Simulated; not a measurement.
# SiC: zinc blende against rock salt under pressure

Which form of SiC has the lower enthalpy, and does pressure change the order? Both are relaxed at the same set pressures.

Calculated with an electronic-structure code, PBEsol, PAW files of the set soft_1, cutoff 600 eV, Fermi–Dirac smearing 0.02 eV, k-mesh 11×11×11, no spin polarisation, no spin-orbit coupling.

The rock salt cell takes smearing 0.05 eV and a 18×18×18 mesh.

Near zero pressure the zinc blende cell (F-43m, 2 atoms) is a = 3.0807 Å, b = 3.0807 Å, c = 3.0807 Å, α = 60.00°, β = 60.00°, γ = 60.00°; the rock salt cell (Fm-3m, 2 atoms) is a = 2.8527 Å, b = 2.8527 Å, c = 2.8527 Å, α = 60.00°, β = 60.00°, γ = 60.00°.

```
P (GPa)  V, zinc blende (Å³)  V, rock salt (Å³)  ΔE (meV)  ΔH = ΔE + PΔV (meV)
     −4               21.065             16.681    1307.8               1417.2
      0               20.674             16.415    1309.4               1309.4
      5               20.233             16.111    1307.3               1178.6
     15               19.468             15.575    1293.1                928.7
     20               19.132             15.347    1281.4                808.9
     30               18.531             14.931    1252.7                578.6
```

Values are for a formula unit, differences are rock salt less zinc blende, and 1 GPa Å³ = 6.2415 meV. **Question.** Give ΔH at 10 GPa, a row left out above, and the pressure at which the two forms cross, if they do.

Least squares with ΔH = h0 + h1 P + h2 P² gives h0 = 1309.7 meV, h1 = −26.47 meV/GPa and h2 = 0.070 meV/GPa². Since dH/dP = V, the slope should equal ΔV: −4.259 Å³ × 6.2415 = −26.58 meV/GPa at 0 GPa. At 10 GPa the fit gives 1052.1 meV. The run itself gives 1051.9 meV, so the estimate misses by 0.2 meV; the fitted rows themselves lie up to 0.6 meV off the law.

ΔH keeps its sign from -4 to 30 GPa, so the zinc blende form stays lower over the range; the rock salt form is denser and gains with pressure. This compares two forms alone, at zero temperature, without vibrations or barriers; other forms may lie lower.

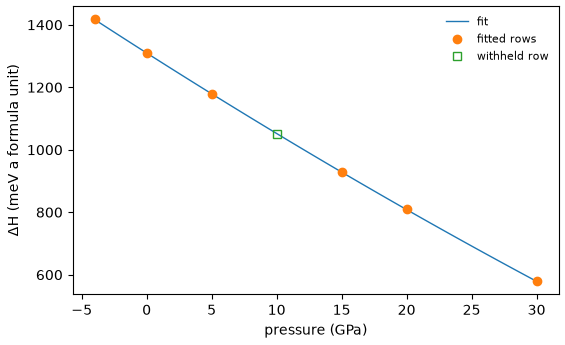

The fitted law, the rows behind it and the withheld row.

Wall times in the study that this comes from, which may hold more runs than are used here (PBEsol, SiC, 2 atoms, cutoff 600 eV), on shared hosts:

| run | k-mesh | hardware | runs | wall time |
| --- | --- | --- | --- | --- |
| cell relaxation | 11×11×11 | 4 threads of Arm Neoverse N1 | 1 | 3.2 s |
| cell relaxation and bands | 11×11×11 | 4 threads of Arm Neoverse N1 | 7 | 3.9 to 7.2 s each |
| cell relaxation | 18×18×18 | 4 threads of Arm Neoverse V1 | 8 | 1.8 to 4.5 s each |

[Logs are printed without paths, hosts, clocks, repeated set-up lines and the standing remarks that a program may print on its own settings, such as how far it seeks lower states.]
